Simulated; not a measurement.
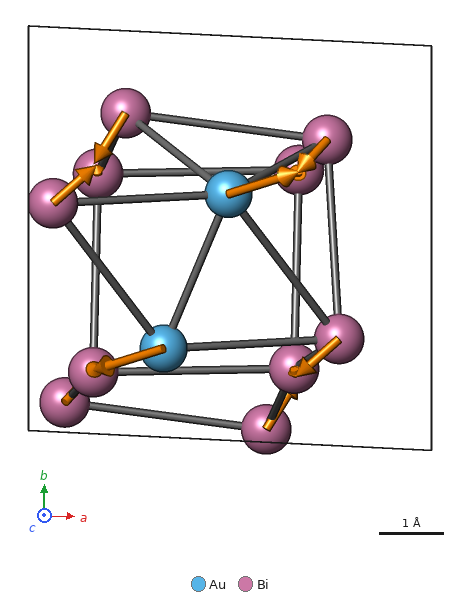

A relaxation of a crystal of Bi5Au (a generated structure, set up in P1) (coarse preliminary run). The starting structure is drawn; orange arrows show the displacements (the part carried along by the change of the cell is left out), at their true length.

A ball-and-stick model of the cell of the calculation, seen along the c axis.

Case: elements placed on the bcc lattice at random, relaxed further on a centred mesh.

Method: DFT PBE, scalar-relativistic, plane waves, PAW. Set-up: plane-wave cutoff 420 eV; k-point mesh 3 × 3 × 2; occupations gaussian; smearing width 0.1 eV; no spin polarisation; cell and atoms relaxed; force threshold 0.04 eV/Å; at most 25 steps.

Atoms of which element are displaced furthest, and by how much?

Gold: up to 1.43 Å, against 0.96 Å for bismuth.

What did the optimiser do to the structure, and how much energy did it gain?

After 14 accepted moves (15 points after the start) the energy has fallen by 130 meV per atom. The largest force component goes from 0.16 to 0.0089 eV/Å. Pressure: 0.91 GPa at the start and 0.01 GPa at the end. At 1 point the geometry stayed and the basis and grid were re-selected for the new cell (energy shift of 0.1 meV per atom at most each time). The largest moves relative to the cell, 1.43 Å, are those of Au atoms. Largest moves by element: Au 1.43 Å, Bi 0.96 Å. The drawn cell changes as follows: a 6.322 → 6.314 Å (−0.1 %), b 6.351 → 6.314 Å (−0.6 %), c 9.630 → 9.696 Å (+0.7 %), α 95.0° → 90.0°, β 93.6° → 90.1°, γ 92.5° → 90.0°; the volume changes by +0.7 %. Among the contacts that change: Au–Au 2.741 → 5.293 Å, Au–Bi 3.037 → 4.409 Å, Au–Bi 4.023 → 2.793 Å, Au–Bi 3.434 → 4.356 Å. New near contacts form, among them: Au–Bi (4.00 → 3.17 Å), Au–Bi (4.02 → 2.79 Å). Near contacts open, among them: Au–Au (2.74 → 5.29 Å). Bond angles that change, for instance: Bi–Au–Bi 141.9° → 92.7°, Au–Bi–Bi 58.0° → 94.6°, Au–Bi–Bi 125.9° → 93.6°. The space group, which depends on the tolerance, stays P-1 (No. 2). The run took 110 s on 4 threads of Intel(R) Xeon(R) 6975P-C (Granite Rapids), with other jobs on the host, peak memory 1.3 GiB.
